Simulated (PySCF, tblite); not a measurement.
**C₆H₁₁BFN: geometry, infrared bands and NMR shifts**

Wanted: the infrared bands and NMR shifts of C₆H₁₁BFN (`C#C[C@H]([BH2-][NH2+]C)/C=C\F`), by calculation.

The runs use tblite 0.8.0 and PySCF 2.14.0, with density-fitted response routines of our own; the level of theory stands in each step. All values are computed, except where a source is named. Atoms are numbered from 0 throughout.

### 1 Starting geometry

20 atoms, charge 0, multiplicity 1; geometry from: force field or distance geometry start.

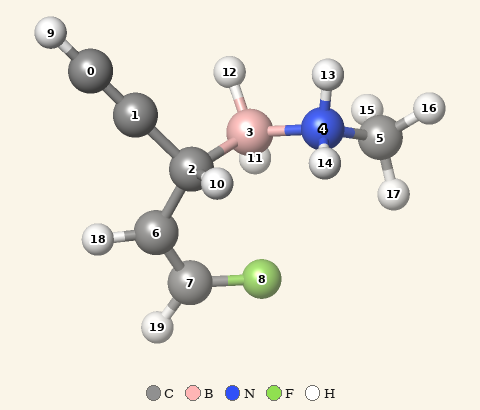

The starting geometry (carbon grey, boron pink, nitrogen blue, fluorine green, hydrogen white), atoms numbered.

### 2 Optimising the geometry with GFN2-xTB

The job: settings as JSON, then the geometry in Å.

```
{"job": {"kind": "relax", "xc": "GFN2-xTB", "basis": "xTB"}, "charge": 0, "multiplicity": 1}
C     -1.430200     2.874700    -1.453000
C     -1.195900     1.868800    -0.835400
C     -0.895100     0.638300    -0.055800
B      0.460600     0.008100    -0.588700
N      1.532700     0.097500     0.520100
C      2.391600    -1.057300     0.427800
C     -2.054700    -0.266900    -0.134600
C     -2.013700    -1.560900     0.163100
F     -0.872000    -2.168100     0.558000
H     -1.645200     3.756100    -2.002500
H     -0.743400     0.986000     0.983200
H      0.354900    -1.073300    -1.035800
H      0.807800     0.729900    -1.467200
H      2.156700     0.926200     0.268300
H      1.127900     0.267600     1.460200
H      2.569900    -1.329600    -0.627800
H      3.408900    -0.779800     0.822800
H      2.006600    -1.943300     0.961200
H     -3.021200     0.158400    -0.443300
H     -2.951300    -2.121600     0.066600
```

The run is started by

```bash
$ OMP_NUM_THREADS=1 python probes_run.py task.json out
```

The driver reads the jobs from task.json and runs them one after another.

Output:

```text
step      E/eV     max force
  0    -740.33966    2.101
  1    -740.60237    1.044
  2    -740.72247    0.941
  3    -740.80739    1.031
  4    -740.84604    2.550
  5    -740.88471    1.209
  6    -740.91584    0.461
  7    -740.93087    0.329
  8    -740.94907    0.484
  9    -740.96132    0.393
 10    -740.96951    0.198
 11    -740.97494    0.154
 12    -740.98072    0.266
 13    -740.98740    0.283
 14    -740.99461    0.307
 15    -741.00205    0.273
 16    -741.00969    0.183
 17    -741.01735    0.235
 18    -741.02496    0.193
 19    -741.03344    0.264
 20    -741.04486    0.259
 21    -741.06032    0.407
 22    -741.07654    0.341
 23    -741.08878    0.225
 24    -741.09747    0.212
 25    -741.10634    0.315
 26    -741.11485    0.332
 27    -741.12610    0.301
 28    -741.13586    0.223
 29    -741.14613    0.234
 30    -741.15169    0.273
 31    -741.16066    0.193
 32    -741.16425    0.231
 33    -741.16951    0.163
 34    -741.17401    0.137
 35    -741.17855    0.160
 36    -741.18344    0.172
 37    -741.18797    0.158
 38    -741.19289    0.163
 39    -741.19826    0.158
 40    -741.20319    0.180
 41    -741.20643    0.323
 42    -741.21155    0.206
 43    -741.21652    0.162
 44    -741.22186    0.149
 45    -741.22412    0.158
 46    -741.22641    0.096
 47    -741.22812    0.098
 48    -741.22998    0.098
 49    -741.23171    0.120
 50    -741.23374    0.118
 51    -741.23651    0.134
 52    -741.24020    0.201
 53    -741.24480    0.253
 54    -741.24971    0.156
 55    -741.25431    0.140
 56    -741.25800    0.166
 57    -741.26358    0.193
 58    -741.26855    0.193
 59    -741.27338    0.151
 60    -741.27815    0.176
 61    -741.28426    0.227
 62    -741.29041    0.201
 63    -741.29456    0.216
 64    -741.29932    0.145
 65    -741.30205    0.124
 66    -741.30480    0.126
 67    -741.30879    0.166
 68    -741.31308    0.178
 69    -741.31770    0.178
 70    -741.32251    0.159
 71    -741.32551    0.259
 72    -741.32970    0.166
 73    -741.33220    0.133
 74    -741.33557    0.120
 75    -741.33719    0.110
 76    -741.34011    0.136
 77    -741.34169    0.140
 78    -741.34452    0.145
 79    -741.34739    0.141
 80    -741.35039    0.151
 81    -741.35353    0.167
 82    -741.35781    0.146
 83    -741.36283    0.145
 84    -741.36649    0.110
 85    -741.36837    0.152
 86    -741.36569    0.282
 87    -741.37087    0.114
 88    -741.37197    0.132
 89    -741.37424    0.102
 90    -741.37987    0.180
 91    -741.38132    0.120
 92    -741.38319    0.098
 93    -741.38527    0.083
 94    -741.38689    0.087
 95    -741.38865    0.095
 96    -741.39003    0.096
 97    -741.39055    0.149
 98    -741.39220    0.077
 99    -741.39318    0.104
100    -741.39430    0.107
101    -741.39536    0.073
102    -741.39659    0.077
103    -741.39765    0.057
104    -741.39830    0.057
105    -741.39887    0.086
106    -741.39956    0.073
107    -741.40053    0.078
108    -741.40156    0.059
109    -741.40204    0.053
110    -741.40256    0.056
111    -741.40301    0.174
112    -741.40366    0.067
113    -741.40464    0.074
114    -741.40558    0.066
115    -741.40612    0.125
116    -741.40668    0.062
117    -741.40735    0.060
118    -741.40819    0.110
119    -741.40894    0.069
120    -741.40943    0.051
121    -741.40972    0.045
122    -741.41007    0.043
123    -741.41053    0.054
124    -741.41094    0.054
125    -741.41127    0.041
126    -741.41163    0.035
127    -741.41207    0.040
128    -741.41239    0.050
129    -741.41272    0.043
130    -741.41304    0.044
131    -741.41344    0.051
132    -741.41396    0.050
133    -741.41451    0.052
134    -741.41496    0.046
135    -741.41522    0.029
136    -741.41535    0.031
137    -741.41544    0.029
138    -741.41555    0.025
139    -741.41572    0.020
140    -741.41582    0.020
141    -741.41591    0.020
142    -741.41596    0.020
143    -741.41601    0.016
144    -741.41607    0.020
145    -741.41613    0.019
146    -741.41618    0.013
147    -741.41621    0.012
148    -741.41624    0.012
149    -741.41628    0.013
150    -741.41632    0.012
151    -741.41636    0.015
152    -741.41641    0.017
153    -741.41648    0.019
154    -741.41655    0.019
155    -741.41661    0.019
156    -741.41665    0.017
157    -741.41669    0.013
158    -741.41674    0.013
159    -741.41677    0.011
160    -741.41679    0.008
```

The steps of the relaxation: (not every step is listed)

| step | energy from step 0 (eV) | largest force (eV/Å) |
| --- | --- | --- |
| 0 | 0.0000 | 2.1007 |
| 1 | -0.2627 | 1.0442 |
| 2 | -0.3828 | 0.9414 |
| 3 | -0.4677 | 1.0309 |
| 4 | -0.5064 | 2.5500 |
| 5 | -0.5451 | 1.2089 |
| 6 | -0.5762 | 0.4606 |
| 7 | -0.5912 | 0.3286 |
| 8 | -0.6094 | 0.4837 |
| 22 | -0.7369 | 0.3408 |
| 36 | -0.8438 | 0.1721 |
| 50 | -0.8941 | 0.1176 |
| 64 | -0.9597 | 0.1450 |
| 78 | -1.0049 | 0.1452 |
| 92 | -1.0435 | 0.0977 |
| 106 | -1.0599 | 0.0726 |
| 120 | -1.0698 | 0.0508 |
| 134 | -1.0753 | 0.0464 |
| 148 | -1.0766 | 0.0119 |
| 155 | -1.0770 | 0.0193 |
| 156 | -1.0770 | 0.0166 |
| 157 | -1.0770 | 0.0135 |
| 158 | -1.0771 | 0.0127 |
| 159 | -1.0771 | 0.0108 |
| 160 | -1.0771 | 0.0075 |

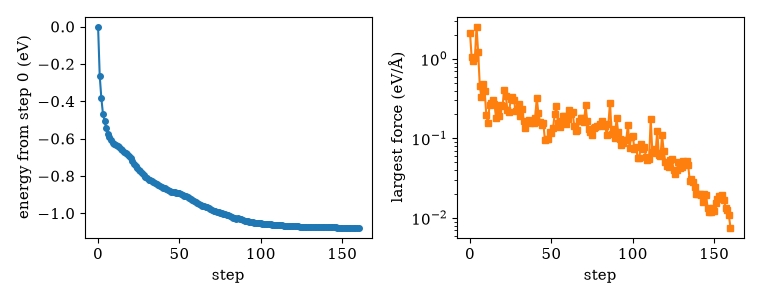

Energy and force, step by step.

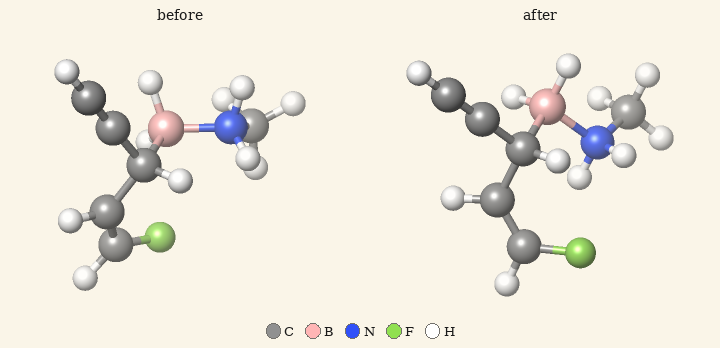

Before and after, at one scale.

Distances of close pairs at the start and the end, largest changes first:

| bond | before (Å) | after (Å) | change (Å) |
| --- | --- | --- | --- |
| B3–N4 | 1.545 | 1.630 | +0.085 |
| C2–B3 | 1.587 | 1.665 | +0.078 |
| N4–H13 | 1.067 | 1.018 | -0.049 |
| C1–C2 | 1.487 | 1.446 | -0.042 |
| C5–H16 | 1.126 | 1.092 | -0.035 |
| C6–H18 | 1.100 | 1.080 | -0.020 |
| C7–F8 | 1.352 | 1.372 | +0.019 |
| N4–H14 | 1.038 | 1.018 | -0.019 |

The end geometry stands in the next job.

### 3 Harmonic vibrations with GFN2-xTB

The job: settings as JSON, then the geometry in Å.

```
{"job": {"kind": "ir", "xc": "GFN2-xTB", "basis": "xTB"}, "charge": 0, "multiplicity": 1}
C     -1.783562     2.749505    -1.813415
C     -1.341966     1.913226    -1.079183
C     -0.821826     0.893189    -0.196233
B      0.647293     0.353959    -0.765304
N      1.195230    -0.645569     0.399703
C      2.535296    -1.176177     0.167797
C     -1.788487    -0.231364    -0.081524
C     -1.928466    -1.026234     0.966884
F     -1.183138    -0.854741     2.105376
H     -2.153696     3.488318    -2.459255
H     -0.666663     1.343016     0.791918
H      0.546129    -0.294972    -1.756629
H      1.425644     1.247415    -0.849581
H      1.162309    -0.132847     1.278828
H      0.521694    -1.405950     0.470910
H      3.237872    -0.348663     0.096027
H      2.851034    -1.849495     0.966769
H      2.546183    -1.710095    -0.780065
H     -2.401270    -0.442181    -0.945139
H     -2.604758    -1.859662     1.069383
```

Output:

```text
mode    cm-1     km/mol
  1      64.8      8.90
  2      73.5     14.16
  3      89.1      3.36
  4     106.5      6.67
  5     133.4      0.74
  6     184.8      4.22
  7     216.2      2.60
  8     228.3      6.74
  9     253.3      1.56
 10     310.7      7.46
 11     393.3      7.56
 12     446.0      0.45
 13     492.2      0.80
 14     625.7     12.90
 15     635.8     11.84
 16     659.1      8.17
 17     664.4     22.71
 18     695.7     41.62
 19     736.3     17.06
 20     806.7     11.13
 21     862.3     10.30
 22     900.5     30.72
 23     943.1     21.53
 24     959.3    104.42
 25    1029.0      3.58
 26    1033.9     19.22
 27    1048.0     12.12
 28    1086.8     69.21
 29    1102.0     11.95
 30    1116.0    178.29
 31    1152.3     58.30
 32    1197.6      4.67
 33    1234.9     91.31
 34    1236.8     89.79
 35    1254.0      2.58
 36    1259.0     16.86
 37    1314.1     38.16
 38    1413.0      2.24
 39    1467.9      5.76
 40    1485.3     15.99
 41    1517.4     51.38
 42    1691.2     47.26
 43    2288.6     47.74
 44    2481.6    196.71
 45    2492.4    196.17
 46    2900.8     57.31
 47    2995.0     39.33
 48    3046.6      7.56
 49    3051.7     11.06
 50    3084.4      4.91
 51    3098.6     48.78
 52    3340.9      7.47
 53    3350.8      6.11
 54    3394.6      0.49
```

The strongest bands and the atoms that carry them (share of the mass-weighted mode):

| cm⁻¹ | km/mol | atoms |
| --- | --- | --- |
| 959 | 104.4 | F8 32 %, C7 32 %, H18 12 % |
| 1087 | 69.2 | C2 19 %, H11 16 %, C5 10 % |
| 1116 | 178.3 | H12 22 %, N4 14 % |
| 1152 | 58.3 | H10 60 %, C2 10 % |
| 1235 | 91.3 | H14 25 %, H13 16 %, N4 15 % |
| 1237 | 89.8 | H11 38 %, H12 38 % |
| 2482 | 196.7 | H11 90 % |
| 2492 | 196.2 | H12 91 % |

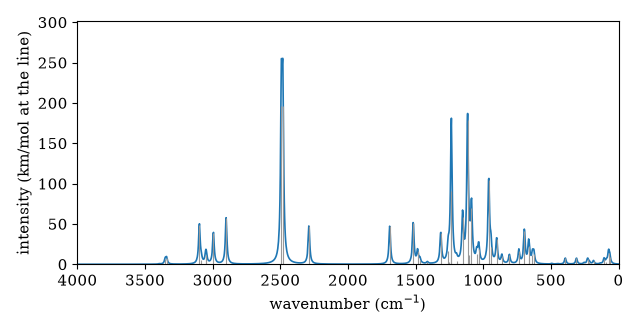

The infrared spectrum from these modes, unscaled. Lines are broadened to a width of 14 cm⁻¹ (Lorentzian).

### 4 NMR shieldings: PBE0/pcSseg-1

Settings changed since step 3:

```diff
@@ -1,2 +1,2 @@
-{"job": {"kind": "ir", "xc": "GFN2-xTB", "basis": "xTB"}, "charge": 0, "multiplicity": 1}
+{"job": {"kind": "nmr", "xc": "PBE0", "basis": "pcSseg-1"}, "charge": 0, "multiplicity": 1}
 C     -1.783562     2.749505    -1.813415
```

With the program's defaults for keys left out, this is: GIAO PBE0/pcSseg-1 NMR shielding, non-relativistic, gas phase.

Output:

```text
coarse grid: 16576 points
cycle   1  E = -413.9369170673  dE =  1.102e+00  |g| = 6.086e-01  |ddm| = 4.014e+00
cycle   2  E = -413.9162885073  dE =  2.063e-02  |g| = 7.141e-01  |ddm| = 1.416e+00
cycle   3  E = -414.0242102500  dE = -1.079e-01  |g| = 1.534e-01  |ddm| = 7.510e-01
cycle   4  E = -414.0287407821  dE = -4.531e-03  |g| = 6.747e-02  |ddm| = 1.575e-01
cycle   5  E = -414.0296709254  dE = -9.301e-04  |g| = 2.724e-02  |ddm| = 6.877e-02
cycle   6  E = -414.0298448529  dE = -1.739e-04  |g| = 4.072e-03  |ddm| = 2.177e-02
cycle   7  E = -414.0298478624  dE = -3.009e-06  |g| = 2.075e-03  |ddm| = 4.718e-03
final grid: 160144 points
cycle   8  E = -414.0886919691  dE = -7.409e-05  |g| = 8.413e-03  |ddm| = 7.117e-02
cycle   9  E = -414.0886851456  dE =  6.824e-06  |g| = 1.007e-02  |ddm| = 1.690e-02
cycle  10  E = -414.0887086132  dE = -2.347e-05  |g| = 2.930e-03  |ddm| = 9.288e-03
cycle  11  E = -414.0887105983  dE = -1.985e-06  |g| = 5.433e-04  |ddm| = 2.344e-03
cycle  12  E = -414.0887106598  dE = -6.145e-08  |g| = 1.949e-04  |ddm| = 6.008e-04
cycle  13  E = -414.0887106677  dE = -7.966e-09  |g| = 4.602e-05  |ddm| = 1.909e-04
cycle  14  E = -414.0887106682  dE = -4.578e-10  |g| = 1.599e-05  |ddm| = 5.031e-05
converged SCF energy = -414.0887106682

GIAO shielding tensors (ppm)
atom      isotropic    diamagn.    paramagn.     s11        s22        s33       span
  0 C      115.929     258.812    -142.883     42.293     52.876    252.618    210.325
  1 C       94.076     254.934    -160.857    -11.139     -4.192    297.560    308.698
  2 C      164.181     250.073     -85.892    149.782    162.894    179.869     30.087
  3 B      116.219     188.447     -72.228    102.596    111.997    134.063     31.467
  4 N      215.105     322.033    -106.928    204.587    212.657    228.070     23.483
  5 C      154.116     240.836     -86.719    133.707    139.636    189.005     55.298
  6 C       54.514     258.143    -203.629    -57.929     80.158    141.314    199.243
  7 C       35.542     247.295    -211.753    -49.300     74.543     81.382    130.682
  8 F      320.428     479.130    -158.702    240.191    307.079    414.013    173.822
  9 H       30.426      34.677      -4.251     25.134     25.182     40.961     15.827
 10 H       28.970      31.080      -2.110     24.756     30.051     32.103      7.347
 11 H       29.979      31.812      -1.833     26.537     30.793     32.606      6.069
 12 H       29.516      31.813      -2.298     25.929     30.936     31.682      5.753
 13 H       29.036      33.705      -4.669     22.035     28.177     36.895     14.860
 14 H       28.522      34.435      -5.913     20.916     27.545     37.103     16.187
 15 H       28.906      26.848       2.058     24.452     27.245     35.020     10.568
 16 H       29.109      25.875       3.234     23.911     26.828     36.589     12.679
 17 H       29.079      27.099       1.980     24.802     27.286     35.151     10.349
 18 H       25.999      31.403      -5.405     23.772     25.566     28.658      4.887
 19 H       24.905      28.985      -4.080     22.010     25.559     27.146      5.135
```

It took 54 s on 1 thread of Arm Neoverse V1, shared host; peak memory 0.89 GiB.

The references, computed at this level on geometries of the same kind, shield at (ppm): ¹H TMS 31.72, ¹³C TMS 186.9, ¹⁹F CFCl3 170.9, ¹⁵N NH3 267.7, ¹¹B BF3·OEt2 100.1. Their shielding less the atom's gives the shift. The references are single molecules in the gas phase, so shifts against H2O, NH3, PH3, H3PO4 or CFCl3 are not on the usual liquid scales and can be off by tens of ppm. Atoms listed in one row are averaged.

| atoms | environment | σ (ppm) | δ (ppm) | δ scaled to CDCl3 |
| --- | --- | --- | --- | --- |
| C7 | alkene CH | 35.5 | 151.4 | 145.8 |
| C6 | alkene CH | 54.5 | 132.4 | 127.3 |
| C1 | alkyne carbon | 94.1 | 92.8 | 88.7 |
| C0 | terminal alkyne carbon | 115.9 | 71.0 | 67.4 |
| C5 | methyl carbon bonded to N | 154.1 | 32.8 | 30.1 |
| C2 | allylic sp3 CH bonded to B | 164.2 | 22.7 | 20.3 |
| H19 | hydrogen on an alkene CH | 24.91 | 6.81 | 6.53 |
| H18 | hydrogen on an alkene CH | 26.00 | 5.72 | 5.50 |
| H14 | hydrogen on a donor nitrogen of a Lewis adduct | 28.52 | 3.20 | – |
| H10 | hydrogen on an allylic sp3 CH bonded to B | 28.97 | 2.75 | 2.70 |
| H15, H16, H17 | hydrogen on a methyl carbon bonded to N | 29.03 | 2.69 | 2.64 |
| H13 | hydrogen on a donor nitrogen of a Lewis adduct | 29.04 | 2.68 | – |
| H12 | hydrogen on a boron bonded to C, N | 29.52 | 2.20 | – |
| H11 | hydrogen on a boron bonded to C, N | 29.98 | 1.74 | – |
| H9 | hydrogen on a terminal alkyne carbon | 30.43 | 1.29 | 1.32 |
| B3 | boron bonded to C, N, 2 H | 116.2 | -16.2 | – |
| N4 | donor nitrogen of a Lewis adduct | 215.1 | 52.6 | – |
| F8 | vinylic fluorine | 320.4 | -149.5 | – |

The scaled column applies a straight-line fit of computed shieldings to shifts measured in CDCl3, and one for carbons that bear F (root-mean-square error 0.16 ppm for H, 1.9 ppm for C).

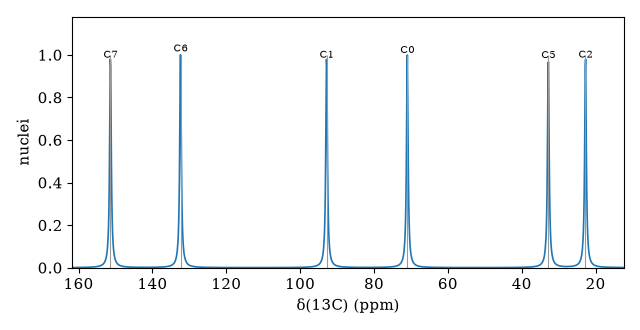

¹³C lines at the computed shifts, without couplings. Lines are broadened to a width of 0.51 ppm (Lorentzian).

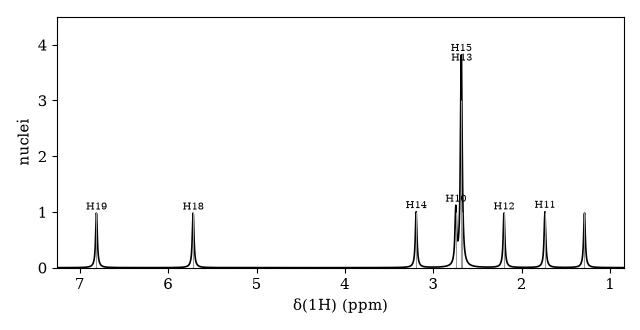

¹H lines at the computed shifts, without couplings. Lines are broadened to a width of 0.02 ppm (Lorentzian).

The run also stored atomic charges by several schemes (e):

| atoms | Mulliken | IAO | Hirshfeld | ESP fit |
| --- | --- | --- | --- | --- |
| C0 | -0.45 | -0.29 | -0.15 | -0.41 |
| C1 | 0.31 | 0.00 | -0.03 | -0.17 |
| C2 | -0.39 | -0.25 | -0.09 | 0.45 |
| B3 | 0.12 | -0.19 | -0.03 | -0.16 |
| N4 | -0.43 | -0.27 | -0.04 | -0.08 |
| C5 | -0.12 | -0.31 | -0.04 | -0.25 |
| C6 | -0.20 | -0.16 | -0.05 | -0.48 |
| C7 | 0.20 | 0.07 | 0.01 | 0.03 |
| F8 | -0.32 | -0.31 | -0.10 | -0.20 |

Hirshfeld charges:

C0 -0.15; C1 -0.03; C2 -0.09; B3 -0.03; N4 -0.04; C5 -0.04; C6 -0.05; C7 0.01; F8 -0.10; H9 0.08; H10 0.04; H11 -0.10; H12 -0.10; H13 0.15; H14 0.13; H15 0.06; H16 0.06; H17 0.07; H18 0.06; H19 0.05

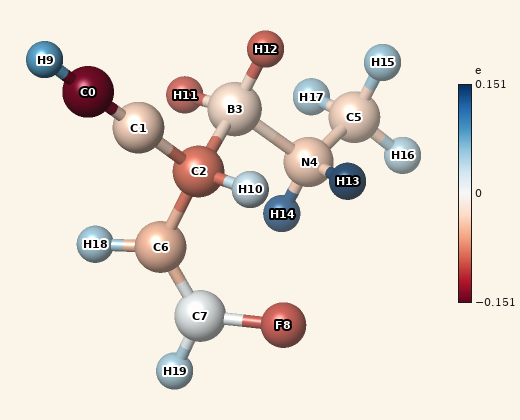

Hirshfeld charges, as colours on the atoms.

Mayer bond orders: C0–C1 2.48, C1–C2 1.14, C2–B3 0.78, B3–N4 0.60, N4–C5 0.96, C2–C6 1.01, C6–C7 1.87, C7–F8 0.89.

Orbitals, density, ELF and potential are computed afterwards from the orbital file.

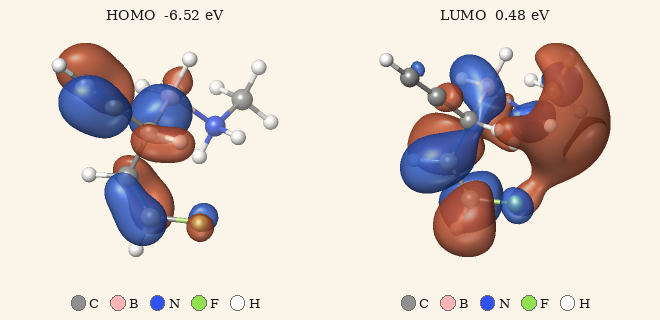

PBE0/pcSseg-1 orbitals near the gap, drawn at the value that encloses 70 % of each; the two colours are the two signs.

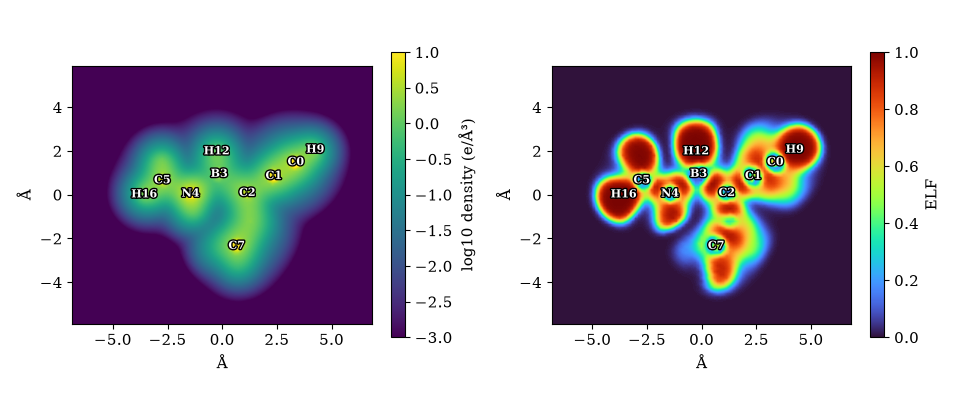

Density (left) and ELF (right) in a plane through or near 10 of the atoms.

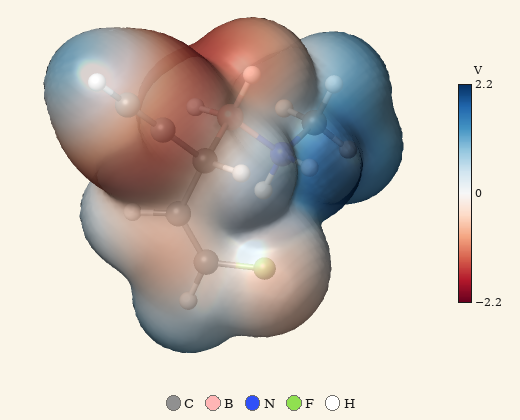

Electrostatic potential on the surface of density 0.002 e/bohr³; red is low, blue high. It runs from -1.53 V near C1 to 2.20 V near H13.

### 5 Summary of results

| quantity | value |
| --- | --- |
| strongest single infrared mode (GFN2-xTB) | 2482 cm⁻¹, 197 km/mol |
| zero-point energy (GFN2-xTB) | 99.6 kcal/mol |
| ¹³C shifts against TMS (PBE0/pcSseg-1) | 151.4, 132.4, 92.8, 71.0, 32.8, 22.7 ppm |
| ¹H shifts against TMS (PBE0/pcSseg-1, means over atoms taken as alike) | 6.81, 5.72, 3.20, 2.75, 2.69, 2.68, 2.20, 1.74, 1.29 ppm |
| ¹¹B shifts against BF3·OEt2 (PBE0/pcSseg-1) | -16.2 ppm |
| ¹⁵N shifts against NH3 (PBE0/pcSseg-1) | 52.6 ppm |
| ¹⁹F shifts against CFCl3 (PBE0/pcSseg-1) | -149.5 ppm |
| surface potential, least and greatest | -1.53 V and 2.20 V |

What this shows: Relaxing lowered the energy by 1.077 eV in 160 steps; the close pair that moved most is B3–N4, from 1.545 to 1.630 Å. No mode is imaginary among the 54: a minimum at this level. The strongest single mode, at 2482 cm⁻¹, moves mainly H11. Unscaled tight-binding wavenumbers are off by several per cent, some by more. Its intensities can rank the bands wrongly. At PBE0/pcSseg-1: Shielding is most anisotropic at C1 (span 309 ppm, paramagnetic term -161 ppm).
